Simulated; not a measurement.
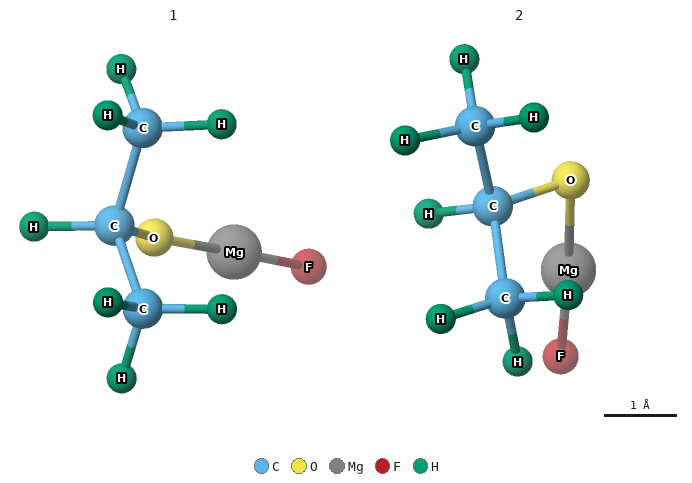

Two geometries of C3H7FMgO (coarse preliminary run), drawn at one scale. One is the start of a relaxation, the other its converged end. Style: ball-and-stick. Shown from a free direction.

These are results of RKS PBE-D4/def2-SVP, not measurements. (force threshold 0.03 eV/Å; at most 200 steps)

> Which one is relaxed?

Structure 1 is the relaxed one. The start comes from a force field. The atom that moves furthest after the best rigid fit is the F atom (1.81 Å). Largest moves by element: F 1.81 Å, O 1.33 Å, H 0.98 Å, C 0.53 Å, Mg 0.36 Å. Some distances before and after: C–Mg 3.260 → 3.878 Å, Mg–O 2.014 → 1.784 Å, F–Mg 1.985 → 1.774 Å, C–H 1.188 → 1.109 Å. Among the angles between lasting bonds that change: C–O–Mg 105.2° → 164.9°, H–C–H 113.3° → 108.0°, C–C–O 114.6° → 110.9°. Among other motions, torsion angles change about C–O by about 130°. After 19 accepted moves (21 points after the start) the energy has fallen by 101.5 kJ/mol. The largest force component goes from 2.9 to 0.015 eV/Å. The line search rejected the trial steps at points 19, 20 of the run, counted from 0. The forces were under the threshold at step 14 (counted from 0), but the run went on from there.

The run behind this (13 atoms in its input) took 35 s of wall time on 4 threads of Arm Neoverse V1. Command: `dft run in.yaml --threads 4 --pin off --events-out ev --progress --plain --max-ram 11315MiB`. The host was shared with other jobs. The program was a development build.
